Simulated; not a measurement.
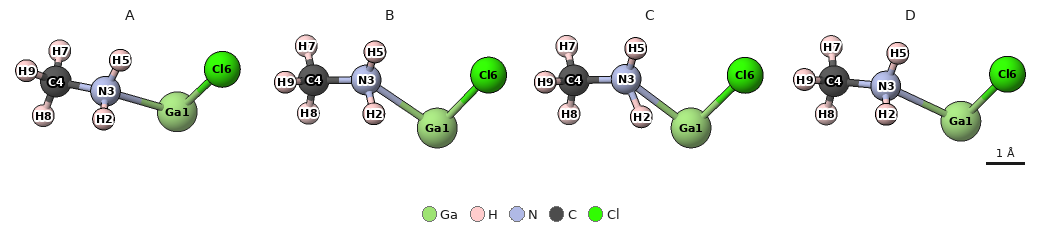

4 geometries from one relaxation of CH$_{5}$ClGaN, in shuffled order. A ball-and-stick model, seen at a tilt.

The run was meant to prepare an end point of a later path (reaction) calculation, from a guessed geometry; whether the relaxed structure still is that end point isn't judged here.

All numbers below come from RKS B3LYP-D4/def2-SVPD. Settings: no spin polarisation; force threshold 0.03 eV/Å; at most 50 steps.

**Order the frames from highest to lowest energy.**

C, B, D, A. They are steps 0, 2, 4, 10, at +149.9 kJ/mol, +39.1 kJ/mol, +6.11 kJ/mol relative to the last. H2 moves most after the best rigid fit: 0.80 Å. Largest moves by element: H 0.80 Å, Ga 0.71 Å, N 0.33 Å, Cl 0.17 Å, C 0.06 Å. Among the contacts that change: Ga1–N3 2.279 → 2.426 Å, H2–N3 1.081 → 1.019 Å, Ga1–Cl6 2.298 → 2.349 Å, N3–H5 1.037 → 1.020 Å. Bond angles that change, for instance: Ga1–N3–H2 41.6° → 106.6°, Ga1–N3–H5 117.0° → 98.6°, H2–N3–H5 123.0° → 106.0°. Over 10 geometry steps the energy falls by 149.9 kJ/mol. Largest force component: 3.4 eV/Å at the start, 0.026 eV/Å at the end.

The B3LYP-D4/def2-SVPD relaxation behind this (9 atoms in its input) took 57 s (wall time) on 4 threads of Arm Neoverse N1, with a peak memory of 0.43 GiB. The command was `dft run input.yaml --threads 4 --pin off --max-ram 5120MiB --backend cpu --events-out ev --progress --plain --runs-dir out`. The host was shared, and the program was a development build.
